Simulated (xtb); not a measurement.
**PH3F+ (SMILES F[PH3+]) at GFN0-xTB**

Aim: the energy change on altering one bond length of PH3F+ at GFN0-xTB, from 2 runs. 

Program for the calculation: xtb 6.7.1.

1 further run of the same task is left out (set aside as unsound or not needed).

**1. The system as given**

PH3F+ has 5 atoms, charge +1, and is taken as a singlet. As SMILES, `F[PH3+]`. The coordinates come from a GFN2-xTB relaxation.

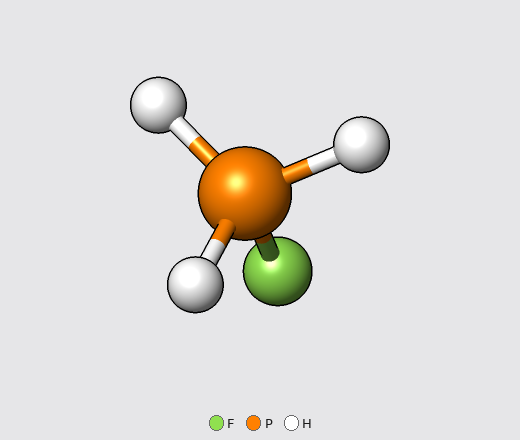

Viewed from a chosen angle; fluorine green, phosphorus orange, hydrogen white.

**2. Energy and forces at GFN0-xTB**

mol.xyz

```xyz
5
FH3P
F     -1.36549000     0.25040000     0.34110000
P      0.12259000    -0.02238000    -0.03068000
H      0.03818000    -0.42862000    -1.34937000
H      0.48613000    -1.00829000     0.86813000
H      0.71859000     1.20889000     0.17083000
```

The run is started by

```bash
$ xtb mol.xyz --grad -c 1 --gfn 0 > run.log 2> xtb.err
```

The log of the run:

```text
* xtb version 6.7.1
[...]
          :  # basis functions                  20          :
[...]
          :  # electrons                        14          :
[...]
 Zeroth order Hamiltonian       ...        0 min,  0.000 sec ( 12.403%)
[...]
         ::                     SUMMARY                     ::
         :::::::::::::::::::::::::::::::::::::::::::::::::::::
         :: total energy              -6.222346734468 Eh    ::
         :: gradient norm              0.030151336244 Eh/a0 ::
         :: HOMO-LUMO gap              5.529009662153 eV    ::
         ::.................................................::
         :: H0 energy                 -7.689497599061 Eh    ::
         :: repulsion energy           0.056193293448 Eh    ::
         :: electrostat energy         1.411332818156 Eh    ::
         :: -> Gsolv                   0.000000000000 Eh    ::
         ::    -> Gsasa                0.000000000000 Eh    ::
         ::    -> Gshift               0.000000000000 Eh    ::
         :: dispersion energy         -0.000375247011 Eh    ::
         :: short-range corr.          0.000000000000 Eh    ::
         :: add. restraining           0.000000000000 Eh    ::
         :: total charge               1.000000000000 e     ::
         :::::::::::::::::::::::::::::::::::::::::::::::::::::
[...]
         7        2.0000           -0.4453018             -12.1173 (HOMO)
         8                         -0.2421144              -6.5883 (LUMO)
[...]
     #   Z          covCN         q      C6AA      α(0)
     1   9 F        0.740    -0.090    10.210     3.681
     2  15 P        3.672     0.262   152.535    22.130
     3   1 H        0.977     0.276     0.782     1.382
     4   1 H        0.977     0.276     0.782     1.382
     5   1 H        0.977     0.276     0.782     1.382
[...]
     #   Z sym  total        # sym  WBO       # sym  WBO       # sym  WBO
 ---------------------------------------------------------------------------
     1   9 F    1.282 --     2 P    1.241
     2  15 P    4.090 --     1 F    1.241     3 H    0.950     4 H    0.950
                             5 H    0.950
     3   1 H    0.978 --     2 P    0.950
     4   1 H    0.978 --     2 P    0.950
     5   1 H    0.978 --     2 P    0.950
 ---------------------------------------------------------------------------
[...]
          | TOTAL ENERGY               -6.222346734468 Eh   |
          | GRADIENT NORM               0.030151336244 Eh/α |
          | HOMO-LUMO GAP               5.529009662153 eV   |
           -------------------------------------------------
[...]
```

Standard error:

```text
normal termination of xtb
```

It took 0.026 s on 1 thread of Intel Xeon 6975P-C (Granite Rapids), shared host.

**3. The distorted shape, same level**

struc.xyz

```xyz
5

F     -1.588731     0.291322     0.396874
P      0.122590    -0.022380    -0.030680
H      0.038180    -0.428620    -1.349370
H      0.486130    -1.008290     0.868130
H      0.718590     1.208890     0.170830
```

The run is started by

```bash
$ xtb --gfn 0 --grad --chrg 1 -- struc.xyz > out.txt
```

The log of the run:

```text
* xtb version 6.7.1
[...]
          :  # basis functions                  20          :
[...]
          :  # electrons                        14          :
[...]
 Zeroth order Hamiltonian       ...        0 min,  0.000 sec ( 12.426%)
[...]
         ::                     SUMMARY                     ::
         :::::::::::::::::::::::::::::::::::::::::::::::::::::
         :: total energy              -6.199612362462 Eh    ::
         :: gradient norm              0.090625826724 Eh/a0 ::
         :: HOMO-LUMO gap              4.659252432565 eV    ::
         ::.................................................::
         :: H0 energy                 -7.652884616705 Eh    ::
         :: repulsion energy           0.040324244639 Eh    ::
         :: electrostat energy         1.413323062928 Eh    ::
         :: -> Gsolv                   0.000000000000 Eh    ::
         ::    -> Gsasa                0.000000000000 Eh    ::
         ::    -> Gshift               0.000000000000 Eh    ::
         :: dispersion energy         -0.000375053324 Eh    ::
         :: short-range corr.          0.000000000000 Eh    ::
         :: add. restraining           0.000000000000 Eh    ::
         :: total charge               1.000000000000 e     ::
         :::::::::::::::::::::::::::::::::::::::::::::::::::::
[...]
         7        2.0000           -0.4445637             -12.0972 (HOMO)
         8                         -0.2733394              -7.4379 (LUMO)
[...]
     #   Z          covCN         q      C6AA      α(0)
     1   9 F        0.735    -0.064     9.980     3.640
     2  15 P        3.667     0.250   153.025    22.166
     3   1 H        0.977     0.271     0.798     1.396
     4   1 H        0.977     0.271     0.797     1.395
     5   1 H        0.977     0.271     0.797     1.395
[...]
     #   Z sym  total        # sym  WBO       # sym  WBO       # sym  WBO
 ---------------------------------------------------------------------------
     1   9 F    0.973 --     2 P    0.939
     2  15 P    3.788 --     3 H    0.950     4 H    0.950     5 H    0.950
                             1 F    0.939
     3   1 H    0.979 --     2 P    0.950
     4   1 H    0.979 --     2 P    0.950
     5   1 H    0.979 --     2 P    0.950
 ---------------------------------------------------------------------------
[...]
          | TOTAL ENERGY               -6.199612362462 Eh   |
          | GRADIENT NORM               0.090625826724 Eh/α |
          | HOMO-LUMO GAP               4.659252432565 eV   |
           -------------------------------------------------
[...]
```

Standard error:

```text
normal termination of xtb
```

It took 0.026 s on 1 thread of Intel Xeon 6975P-C (Granite Rapids), shared host.

**4. Summary of results**

At GFN0-xTB:

| quantity | value |
| --- | --- |
| first shape: total energy | -6.22235 Eh |
| first shape: HOMO energy | -12.12 eV |
| first shape: LUMO energy | -6.59 eV |
| first shape: HOMO–LUMO gap | 5.53 eV |
| first shape: dispersion energy | -0.99 kJ/mol |
| first shape: largest force on an atom | 1.275 eV/Å |
| first shape: mean polarisability (D4 model) | 30.0 bohr³ |
| distorted shape: total energy | -6.19961 Eh |
| distorted shape: HOMO energy | -12.10 eV |
| distorted shape: LUMO energy | -7.44 eV |
| distorted shape: HOMO–LUMO gap | 4.66 eV |
| distorted shape: dispersion energy | -0.98 kJ/mol |
| distorted shape: largest force on an atom | 3.461 eV/Å |
| distorted shape: mean polarisability (D4 model) | 30.0 bohr³ |
| energy change with the F1–P2 bond stretched from 1.558 to 1.792 Å | 0.619 eV |

**Reading.** With the F1–P2 bond stretched from 1.558 to 1.792 Å the energy rises by 0.62 eV (59.7 kJ/mol). The first shape isn't relaxed at this level, so the change isn't measured from a minimum. The largest force (first shape) is 1.27 eV/Å: the shape isn't a stationary point for this species at this level.
